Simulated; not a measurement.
Molecular dynamics of TiNH3BrF3 (part 1 of 3)

The run: molecular dynamics of TiNH3BrF3. Method and program: RKS B3LYP-D4/def2-SVP.

It belongs to a series of runs on one base structure; here: dynamics from the highest image of the converged band.

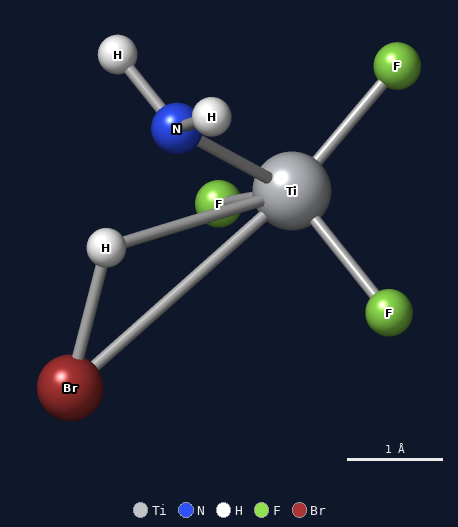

**Figure 1.** The input geometry (ball-and-stick view, seen at a tilt). Sticks mark near contacts.

### Input
```yaml
crystal:
  periodic: [false, false, false]
  atoms:
    - { symbol: Ti, position_ang: [-0.040839, -0.039196, 0.148244] }
    - { symbol: "N", position_ang: [-0.160756, -0.000737, 2.103155] }
    - { symbol: H, position_ang: [0.082196, -0.846088, 2.626051] }
    - { symbol: H, position_ang: [0.205008, 0.815207, 2.600739] }
    - { symbol: F, position_ang: [1.665094, -0.151758, -0.152478] }
    - { symbol: F, position_ang: [-0.467303, 1.473481, -0.578704] }
    - { symbol: F, position_ang: [-0.655049, -1.510255, -0.528614] }
    - { symbol: Br, position_ang: [-3.050564, 0.175136, 1.315372] }
    - { symbol: H, position_ang: [-1.613687, 0.097012, 2.006836] }
basis:
  gaussian: { orbitals: def2-SVP }
hamiltonian:
  xc: b3lyp
  dispersion: d4
md:
  timestep: 0.5
  n_steps: 200
  ensemble: nve
  temperature: 100.0
  initial_velocities: maxwell_boltzmann
  seed: 8302
```

Hardware: 4 threads of AMD EPYC (Zen 5), 32 GiB of memory available, shared host.

Launch command:
```bash
dft run input.yaml --threads 4 --pin off --max-ram 5120MiB --backend cpu --events-out ev --progress --plain --runs-dir out
```

### Output
```
Engine: dft, x86_64-unknown-linux-gnu
Functional definition: B3LYP
  parameter a0 = 0.2
  parameter ax = 0.72
  parameter ac = 0.81
  exchange = (1 - a0 - ax)*slater_x + ax*b88_x + a0*exact_x
  correlation = (1 - ac)*vwn_rpa_c + ac*lyp_c
1470 factors; integrals over basis functions are off by at most 3.1e-4 eV
mean field evaluation 1: about -102826.7962 eV, gradient 8.5e1 eV
mean field evaluation 2: about -102538.3586 eV, gradient 4.2e2 eV
mean field evaluation 4: about -102838.6898 eV, gradient 2.7e1 eV
mean field evaluation 8: about -102840.1305 eV, gradient 2.9e-1 eV
mean field evaluation 16: about -102840.1664 eV, gradient 2.3e-4 eV
mean field -102840.16642920 eV, -3779.3064087046 hartree, gradient 1.2e-5 eV, S^2 0.000000; 0 other end points of the search recorded, 0 dependent functions left out
the calculation of the forces begins
reference -102840.16679373 eV, -3779.3064221009 hartree; 47, 47 occupied and 87, 87 virtual orbitals, 1470 factors
md step     0: t =     0.00 fs  T =   100.0 K  F+E_penalty+E_count = -102840.53240008 eV  E_kin = 0.090482 eV  conserved = -102840.44191808 eV  (32 SCF iters)
these checks for a lower state are left out or cut short: starts, cluster_reference, orbital_swaps, neighbouring_geometries, increment
1470 factors; integrals over basis functions are off by at most 3.1e-4 eV
mean field -102840.16503173 eV, -3779.3063573486 hartree, gradient 1.4e-5 eV, S^2 0.000000; 0 other end points of the search recorded, 0 dependent functions left out
the calculation of the forces begins
reference -102840.16539626 eV, -3779.3063707447 hartree; 47, 47 occupied and 87, 87 virtual orbitals, 1470 factors
md step     1: t =     0.50 fs  T =    98.6 K  F+E_penalty+E_count = -102840.53111514 eV  E_kin = 0.089222 eV  conserved = -102840.44189319 eV  (29 SCF iters, 3 dispersion substeps)
[... from here on the SCF iterations and repeated set-up lines of each step are left out, up to the last step ...]
md step     2: t =     1.00 fs  T =    94.8 K  F+E_penalty+E_count = -102840.52756069 eV  E_kin = 0.085739 eV  conserved = -102840.44182139 eV  (29 SCF iters, 3 dispersion substeps)
md step     3: t =     1.50 fs  T =    89.7 K  F+E_penalty+E_count = -102840.52285890 eV  E_kin = 0.081127 eV  conserved = -102840.44173166 eV  (29 SCF iters, 3 dispersion substeps)
md step     4: t =     2.00 fs  T =    84.8 K  F+E_penalty+E_count = -102840.51840123 eV  E_kin = 0.076737 eV  conserved = -102840.44166387 eV  (29 SCF iters, 3 dispersion substeps)
md step     5: t =     2.50 fs  T =    81.3 K  F+E_penalty+E_count = -102840.51523600 eV  E_kin = 0.073588 eV  conserved = -102840.44164845 eV  (29 SCF iters, 3 dispersion substeps)
md step     6: t =     3.00 fs  T =    79.5 K  F+E_penalty+E_count = -102840.51360406 eV  E_kin = 0.071915 eV  conserved = -102840.44168939 eV  (29 SCF iters, 3 dispersion substeps)
md step     7: t =     3.50 fs  T =    78.6 K  F+E_penalty+E_count = -102840.51287722 eV  E_kin = 0.071115 eV  conserved = -102840.44176225 eV  (29 SCF iters, 3 dispersion substeps)
md step     8: t =     4.00 fs  T =    77.5 K  F+E_penalty+E_count = -102840.51193013 eV  E_kin = 0.070102 eV  conserved = -102840.44182835 eV  (29 SCF iters, 3 dispersion substeps)
md step     9: t =     4.50 fs  T =    75.0 K  F+E_penalty+E_count = -102840.50973220 eV  E_kin = 0.067877 eV  conserved = -102840.44185562 eV  (29 SCF iters, 3 dispersion substeps)
md step    10: t =     5.00 fs  T =    70.7 K  F+E_penalty+E_count = -102840.50584744 eV  E_kin = 0.064015 eV  conserved = -102840.44183215 eV  (28 SCF iters, 3 dispersion substeps)
md step    11: t =     5.50 fs  T =    65.0 K  F+E_penalty+E_count = -102840.50062535 eV  E_kin = 0.058857 eV  conserved = -102840.44176865 eV  (28 SCF iters, 3 dispersion substeps)
md step    12: t =     6.00 fs  T =    59.0 K  F+E_penalty+E_count = -102840.49504463 eV  E_kin = 0.053354 eV  conserved = -102840.44169026 eV  (28 SCF iters, 3 dispersion substeps)
md step    13: t =     6.50 fs  T =    53.8 K  F+E_penalty+E_count = -102840.49032591 eV  E_kin = 0.048701 eV  conserved = -102840.44162532 eV  (29 SCF iters, 3 dispersion substeps)
md step    14: t =     7.00 fs  T =    50.7 K  F+E_penalty+E_count = -102840.48748594 eV  E_kin = 0.045890 eV  conserved = -102840.44159590 eV  (29 SCF iters, 3 dispersion substeps)
md step    15: t =     7.50 fs  T =    50.1 K  F+E_penalty+E_count = -102840.48698656 eV  E_kin = 0.045375 eV  conserved = -102840.44161135 eV  (29 SCF iters, 3 dispersion substeps)
md step    16: t =     8.00 fs  T =    51.8 K  F+E_penalty+E_count = -102840.48858055 eV  E_kin = 0.046913 eV  conserved = -102840.44166763 eV  (28 SCF iters, 3 dispersion substeps)
md step    17: t =     8.50 fs  T =    54.9 K  F+E_penalty+E_count = -102840.49138777 eV  E_kin = 0.049642 eV  conserved = -102840.44174587 eV  (27 SCF iters, 3 dispersion substeps)
md step    18: t =     9.00 fs  T =    57.9 K  F+E_penalty+E_count = -102840.49419141 eV  E_kin = 0.052373 eV  conserved = -102840.44181872 eV  (29 SCF iters, 3 dispersion substeps)
md step    19: t =     9.50 fs  T =    59.7 K  F+E_penalty+E_count = -102840.49586986 eV  E_kin = 0.054011 eV  conserved = -102840.44185848 eV  (29 SCF iters, 3 dispersion substeps)
md step    20: t =    10.00 fs  T =    59.7 K  F+E_penalty+E_count = -102840.49582771 eV  E_kin = 0.053979 eV  conserved = -102840.44184829 eV  (28 SCF iters, 3 dispersion substeps)
md step    21: t =    10.50 fs  T =    58.0 K  F+E_penalty+E_count = -102840.49424973 eV  E_kin = 0.052458 eV  conserved = -102840.44179170 eV  (28 SCF iters, 3 dispersion substeps)
md step    22: t =    11.00 fs  T =    55.6 K  F+E_penalty+E_count = -102840.49203360 eV  E_kin = 0.050318 eV  conserved = -102840.44171531 eV  (33 SCF iters, 3 dispersion substeps)
md step    23: t =    11.50 fs  T =    53.8 K  F+E_penalty+E_count = -102840.49037760 eV  E_kin = 0.048721 eV  conserved = -102840.44165706 eV  (29 SCF iters, 3 dispersion substeps)
md step    24: t =    12.00 fs  T =    53.7 K  F+E_penalty+E_count = -102840.49019355 eV  E_kin = 0.048546 eV  conserved = -102840.44164751 eV  (27 SCF iters, 3 dispersion substeps)
md step    25: t =    12.50 fs  T =    55.2 K  F+E_penalty+E_count = -102840.49164020 eV  E_kin = 0.049948 eV  conserved = -102840.44169204 eV  (27 SCF iters, 3 dispersion substeps)
md step    26: t =    13.00 fs  T =    57.8 K  F+E_penalty+E_count = -102840.49404034 eV  E_kin = 0.052273 eV  conserved = -102840.44176776 eV  (27 SCF iters, 3 dispersion substeps)
md step    27: t =    13.50 fs  T =    60.1 K  F+E_penalty+E_count = -102840.49622871 eV  E_kin = 0.054392 eV  conserved = -102840.44183675 eV  (28 SCF iters, 3 dispersion substeps)
md step    28: t =    14.00 fs  T =    61.1 K  F+E_penalty+E_count = -102840.49713301 eV  E_kin = 0.055267 eV  conserved = -102840.44186625 eV  (28 SCF iters, 3 dispersion substeps)
md step    29: t =    14.50 fs  T =    60.2 K  F+E_penalty+E_count = -102840.49628198 eV  E_kin = 0.054438 eV  conserved = -102840.44184353 eV  (27 SCF iters, 3 dispersion substeps)
md step    30: t =    15.00 fs  T =    57.7 K  F+E_penalty+E_count = -102840.49401222 eV  E_kin = 0.052234 eV  conserved = -102840.44177838 eV  (28 SCF iters, 3 dispersion substeps)
md step    31: t =    15.50 fs  T =    54.8 K  F+E_penalty+E_count = -102840.49132520 eV  E_kin = 0.049629 eV  conserved = -102840.44169623 eV  (28 SCF iters, 3 dispersion substeps)
md step    32: t =    16.00 fs  T =    52.9 K  F+E_penalty+E_count = -102840.48949767 eV  E_kin = 0.047871 eV  conserved = -102840.44162643 eV  (28 SCF iters, 3 dispersion substeps)
md step    33: t =    16.50 fs  T =    53.1 K  F+E_penalty+E_count = -102840.48961941 eV  E_kin = 0.048027 eV  conserved = -102840.44159283 eV  (28 SCF iters, 3 dispersion substeps)
md step    34: t =    17.00 fs  T =    55.9 K  F+E_penalty+E_count = -102840.49221620 eV  E_kin = 0.050609 eV  conserved = -102840.44160684 eV  (28 SCF iters, 3 dispersion substeps)
md step    35: t =    17.50 fs  T =    61.2 K  F+E_penalty+E_count = -102840.49706759 eV  E_kin = 0.055403 eV  conserved = -102840.44166475 eV  (27 SCF iters, 3 dispersion substeps)
md step    36: t =    18.00 fs  T =    68.0 K  F+E_penalty+E_count = -102840.50326657 eV  E_kin = 0.061518 eV  conserved = -102840.44174827 eV  (28 SCF iters, 3 dispersion substeps)
md step    37: t =    18.50 fs  T =    74.8 K  F+E_penalty+E_count = -102840.50950840 eV  E_kin = 0.067679 eV  conserved = -102840.44182973 eV  (29 SCF iters, 3 dispersion substeps)
md step    38: t =    19.00 fs  T =    80.3 K  F+E_penalty+E_count = -102840.51453034 eV  E_kin = 0.072651 eV  conserved = -102840.44187977 eV  (29 SCF iters, 3 dispersion substeps)
md step    39: t =    19.50 fs  T =    83.6 K  F+E_penalty+E_count = -102840.51756576 eV  E_kin = 0.075686 eV  conserved = -102840.44187937 eV  (29 SCF iters, 3 dispersion substeps)
md step    40: t =    20.00 fs  T =    84.9 K  F+E_penalty+E_count = -102840.51863277 eV  E_kin = 0.076803 eV  conserved = -102840.44182969 eV  (29 SCF iters, 3 dispersion substeps)
md step    41: t =    20.50 fs  T =    84.8 K  F+E_penalty+E_count = -102840.51850607 eV  E_kin = 0.076751 eV  conserved = -102840.44175491 eV  (29 SCF iters, 3 dispersion substeps)
md step    42: t =    21.00 fs  T =    84.7 K  F+E_penalty+E_count = -102840.51833847 eV  E_kin = 0.076646 eV  conserved = -102840.44169258 eV  (30 SCF iters, 3 dispersion substeps)
md step    43: t =    21.50 fs  T =    85.6 K  F+E_penalty+E_count = -102840.51908274 eV  E_kin = 0.077408 eV  conserved = -102840.44167489 eV  (30 SCF iters, 3 dispersion substeps)
md step    44: t =    22.00 fs  T =    87.6 K  F+E_penalty+E_count = -102840.52100106 eV  E_kin = 0.079290 eV  conserved = -102840.44171082 eV  (29 SCF iters, 3 dispersion substeps)
md step    45: t =    22.50 fs  T =    90.3 K  F+E_penalty+E_count = -102840.52352854 eV  E_kin = 0.081747 eV  conserved = -102840.44178146 eV  (28 SCF iters, 3 dispersion substeps)
md step    46: t =    23.00 fs  T =    92.5 K  F+E_penalty+E_count = -102840.52556179 eV  E_kin = 0.083710 eV  conserved = -102840.44185152 eV  (32 SCF iters, 3 dispersion substeps)
md step    47: t =    23.50 fs  T =    93.0 K  F+E_penalty+E_count = -102840.52600286 eV  E_kin = 0.084115 eV  conserved = -102840.44188751 eV  (28 SCF iters, 3 dispersion substeps)
md step    48: t =    24.00 fs  T =    91.1 K  F+E_penalty+E_count = -102840.52427373 eV  E_kin = 0.082400 eV  conserved = -102840.44187418 eV  (29 SCF iters, 3 dispersion substeps)
md step    49: t =    24.50 fs  T =    87.0 K  F+E_penalty+E_count = -102840.52056437 eV  E_kin = 0.078747 eV  conserved = -102840.44181737 eV  (28 SCF iters, 3 dispersion substeps)
md step    50: t =    25.00 fs  T =    81.8 K  F+E_penalty+E_count = -102840.51574938 eV  E_kin = 0.074011 eV  conserved = -102840.44173881 eV  (28 SCF iters, 3 dispersion substeps)
md step    51: t =    25.50 fs  T =    76.7 K  F+E_penalty+E_count = -102840.51105243 eV  E_kin = 0.069386 eV  conserved = -102840.44166605 eV  (28 SCF iters, 3 dispersion substeps)
md step    52: t =    26.00 fs  T =    72.9 K  F+E_penalty+E_count = -102840.50761494 eV  E_kin = 0.065992 eV  conserved = -102840.44162268 eV  (28 SCF iters, 3 dispersion substeps)
md step    53: t =    26.50 fs  T =    71.3 K  F+E_penalty+E_count = -102840.50612319 eV  E_kin = 0.064502 eV  conserved = -102840.44162099 eV  (28 SCF iters, 3 dispersion substeps)
md step    54: t =    27.00 fs  T =    71.8 K  F+E_penalty+E_count = -102840.50660689 eV  E_kin = 0.064947 eV  conserved = -102840.44166025 eV  (29 SCF iters, 3 dispersion substeps)
md step    55: t =    27.50 fs  T =    73.8 K  F+E_penalty+E_count = -102840.50845771 eV  E_kin = 0.066733 eV  conserved = -102840.44172478 eV  (29 SCF iters, 3 dispersion substeps)
md step    56: t =    28.00 fs  T =    76.1 K  F+E_penalty+E_count = -102840.51067217 eV  E_kin = 0.068883 eV  conserved = -102840.44178951 eV  (29 SCF iters, 3 dispersion substeps)
md step    57: t =    28.50 fs  T =    77.8 K  F+E_penalty+E_count = -102840.51224805 eV  E_kin = 0.070421 eV  conserved = -102840.44182728 eV  (30 SCF iters, 3 dispersion substeps)
md step    58: t =    29.00 fs  T =    78.2 K  F+E_penalty+E_count = -102840.51261025 eV  E_kin = 0.070791 eV  conserved = -102840.44181892 eV  (29 SCF iters, 3 dispersion substeps)
md step    59: t =    29.50 fs  T =    77.5 K  F+E_penalty+E_count = -102840.51189855 eV  E_kin = 0.070133 eV  conserved = -102840.44176521 eV  (28 SCF iters, 3 dispersion substeps)
md step    60: t =    30.00 fs  T =    76.6 K  F+E_penalty+E_count = -102840.51095614 eV  E_kin = 0.069268 eV  conserved = -102840.44168815 eV  (28 SCF iters, 3 dispersion substeps)
md step    61: t =    30.50 fs  T =    76.6 K  F+E_penalty+E_count = -102840.51097905 eV  E_kin = 0.069354 eV  conserved = -102840.44162471 eV  (28 SCF iters, 3 dispersion substeps)
md step    62: t =    31.00 fs  T =    78.8 K  F+E_penalty+E_count = -102840.51294743 eV  E_kin = 0.071339 eV  conserved = -102840.44160838 eV  (29 SCF iters, 3 dispersion substeps)
md step    63: t =    31.50 fs  T =    83.4 K  F+E_penalty+E_count = -102840.51711454 eV  E_kin = 0.075463 eV  conserved = -102840.44165111 eV  (29 SCF iters, 3 dispersion substeps)
md step    64: t =    32.00 fs  T =    89.6 K  F+E_penalty+E_count = -102840.52282577 eV  E_kin = 0.081089 eV  conserved = -102840.44173661 eV  (37 SCF iters, 3 dispersion substeps)
md step    65: t =    32.50 fs  T =    96.1 K  F+E_penalty+E_count = -102840.52876686 eV  E_kin = 0.086937 eV  conserved = -102840.44182964 eV  (37 SCF iters, 3 dispersion substeps)
md step    66: t =    33.00 fs  T =   101.2 K  F+E_penalty+E_count = -102840.53350393 eV  E_kin = 0.091609 eV  conserved = -102840.44189490 eV  (37 SCF iters, 3 dispersion substeps)
md step    67: t =    33.50 fs  T =   104.0 K  F+E_penalty+E_count = -102840.53603528 eV  E_kin = 0.094123 eV  conserved = -102840.44191191 eV  (36 SCF iters, 3 dispersion substeps)
md step    68: t =    34.00 fs  T =   104.1 K  F+E_penalty+E_count = -102840.53611353 eV  E_kin = 0.094232 eV  conserved = -102840.44188151 eV  (32 SCF iters, 3 dispersion substeps)
md step    69: t =    34.50 fs  T =   102.1 K  F+E_penalty+E_count = -102840.53424067 eV  E_kin = 0.092419 eV  conserved = -102840.44182118 eV  (37 SCF iters, 3 dispersion substeps)
md step    70: t =    35.00 fs  T =    99.1 K  F+E_penalty+E_count = -102840.53139825 eV  E_kin = 0.089643 eV  conserved = -102840.44175564 eV  (36 SCF iters, 3 dispersion substeps)
md step    71: t =    35.50 fs  T =    96.1 K  F+E_penalty+E_count = -102840.52865751 eV  E_kin = 0.086950 eV  conserved = -102840.44170735 eV  (37 SCF iters, 3 dispersion substeps)
md step    72: t =    36.00 fs  T =    94.1 K  F+E_penalty+E_count = -102840.52682072 eV  E_kin = 0.085131 eV  conserved = -102840.44168993 eV  (36 SCF iters, 3 dispersion substeps)
md step    73: t =    36.50 fs  T =    93.4 K  F+E_penalty+E_count = -102840.52620144 eV  E_kin = 0.084497 eV  conserved = -102840.44170452 eV  (37 SCF iters, 3 dispersion substeps)
md step    74: t =    37.00 fs  T =    93.8 K  F+E_penalty+E_count = -102840.52659953 eV  E_kin = 0.084858 eV  conserved = -102840.44174106 eV  (28 SCF iters, 3 dispersion substeps)
md step    75: t =    37.50 fs  T =    94.7 K  F+E_penalty+E_count = -102840.52746565 eV  E_kin = 0.085685 eV  conserved = -102840.44178027 eV  (28 SCF iters, 3 dispersion substeps)
md step    76: t =    38.00 fs  T =    95.5 K  F+E_penalty+E_count = -102840.52820692 eV  E_kin = 0.086406 eV  conserved = -102840.44180135 eV  (29 SCF iters, 3 dispersion substeps)
md step    77: t =    38.50 fs  T =    95.9 K  F+E_penalty+E_count = -102840.52852131 eV  E_kin = 0.086733 eV  conserved = -102840.44178854 eV  (28 SCF iters, 3 dispersion substeps)
md step    78: t =    39.00 fs  T =    96.0 K  F+E_penalty+E_count = -102840.52862536 eV  E_kin = 0.086882 eV  conserved = -102840.44174344 eV  (28 SCF iters, 3 dispersion substeps)
md step    79: t =    39.50 fs  T =    96.8 K  F+E_penalty+E_count = -102840.52922765 eV  E_kin = 0.087541 eV  conserved = -102840.44168627 eV  (28 SCF iters, 3 dispersion substeps)
md step    80: t =    40.00 fs  T =    99.0 K  F+E_penalty+E_count = -102840.53121163 eV  E_kin = 0.089563 eV  conserved = -102840.44164912 eV  (29 SCF iters, 3 dispersion substeps)
md step    81: t =    40.50 fs  T =   103.3 K  F+E_penalty+E_count = -102840.53513904 eV  E_kin = 0.093479 eV  conserved = -102840.44165989 eV  (28 SCF iters, 3 dispersion substeps)
md step    82: t =    41.00 fs  T =   109.5 K  F+E_penalty+E_count = -102840.54082514 eV  E_kin = 0.099100 eV  conserved = -102840.44172519 eV  (27 SCF iters, 3 dispersion substeps)
md step    83: t =    41.50 fs  T =   116.5 K  F+E_penalty+E_count = -102840.54724043 eV  E_kin = 0.105416 eV  conserved = -102840.44182413 eV  (29 SCF iters, 3 dispersion substeps)
md step    84: t =    42.00 fs  T =   122.6 K  F+E_penalty+E_count = -102840.55282888 eV  E_kin = 0.110910 eV  conserved = -102840.44191876 eV  (37 SCF iters, 3 dispersion substeps)
md step    85: t =    42.50 fs  T =   126.1 K  F+E_penalty+E_count = -102840.55609471 eV  E_kin = 0.114123 eV  conserved = -102840.44197216 eV  (36 SCF iters, 3 dispersion substeps)
md step    86: t =    43.00 fs  T =   126.2 K  F+E_penalty+E_count = -102840.55617502 eV  E_kin = 0.114210 eV  conserved = -102840.44196538 eV  (36 SCF iters, 3 dispersion substeps)
md step    87: t =    43.50 fs  T =   122.9 K  F+E_penalty+E_count = -102840.55314309 eV  E_kin = 0.111240 eV  conserved = -102840.44190299 eV  (36 SCF iters, 3 dispersion substeps)
md step    88: t =    44.00 fs  T =   117.3 K  F+E_penalty+E_count = -102840.54794688 eV  E_kin = 0.106139 eV  conserved = -102840.44180804 eV  (27 SCF iters, 3 dispersion substeps)
md step    89: t =    44.50 fs  T =   110.9 K  F+E_penalty+E_count = -102840.54205380 eV  E_kin = 0.100342 eV  conserved = -102840.44171222 eV  (32 SCF iters, 3 dispersion substeps)
md step    90: t =    45.00 fs  T =   105.3 K  F+E_penalty+E_count = -102840.53696171 eV  E_kin = 0.095319 eV  conserved = -102840.44164305 eV  (27 SCF iters, 3 dispersion substeps)
md step    91: t =    45.50 fs  T =   101.8 K  F+E_penalty+E_count = -102840.53375638 eV  E_kin = 0.092139 eV  conserved = -102840.44161773 eV  (26 SCF iters, 3 dispersion substeps)
md step    92: t =    46.00 fs  T =   100.8 K  F+E_penalty+E_count = -102840.53283842 eV  E_kin = 0.091200 eV  conserved = -102840.44163831 eV  (28 SCF iters, 3 dispersion substeps)
md step    93: t =    46.50 fs  T =   101.9 K  F+E_penalty+E_count = -102840.53389073 eV  E_kin = 0.092199 eV  conserved = -102840.44169160 eV  (28 SCF iters, 3 dispersion substeps)
md step    94: t =    47.00 fs  T =   104.3 K  F+E_penalty+E_count = -102840.53608746 eV  E_kin = 0.094335 eV  conserved = -102840.44175295 eV  (28 SCF iters, 3 dispersion substeps)
md step    95: t =    47.50 fs  T =   106.9 K  F+E_penalty+E_count = -102840.53848183 eV  E_kin = 0.096687 eV  conserved = -102840.44179483 eV  (28 SCF iters, 3 dispersion substeps)
md step    96: t =    48.00 fs  T =   109.0 K  F+E_penalty+E_count = -102840.54043994 eV  E_kin = 0.098643 eV  conserved = -102840.44179708 eV  (28 SCF iters, 3 dispersion substeps)
md step    97: t =    48.50 fs  T =   110.7 K  F+E_penalty+E_count = -102840.54194701 eV  E_kin = 0.100189 eV  conserved = -102840.44175839 eV  (28 SCF iters, 3 dispersion substeps)
md step    98: t =    49.00 fs  T =   112.6 K  F+E_penalty+E_count = -102840.54361919 eV  E_kin = 0.101919 eV  conserved = -102840.44170024 eV  (28 SCF iters, 3 dispersion substeps)
md step    99: t =    49.50 fs  T =   115.7 K  F+E_penalty+E_count = -102840.54636572 eV  E_kin = 0.104706 eV  conserved = -102840.44165948 eV  (28 SCF iters, 3 dispersion substeps)
md step   100: t =    50.00 fs  T =   120.6 K  F+E_penalty+E_count = -102840.55082508 eV  E_kin = 0.109156 eV  conserved = -102840.44166912 eV  (28 SCF iters, 3 dispersion substeps)
md step   101: t =    50.50 fs  T =   127.2 K  F+E_penalty+E_count = -102840.55686260 eV  E_kin = 0.115123 eV  conserved = -102840.44173919 eV  (36 SCF iters, 3 dispersion substeps)
```

The B3LYP-D4/def2-SVP dynamics run behind this (9 atoms in its input) took 3.9 min of wall time on 4 threads of AMD EPYC 9R45 (Zen 5). The machine was shared, and the program was a development build.
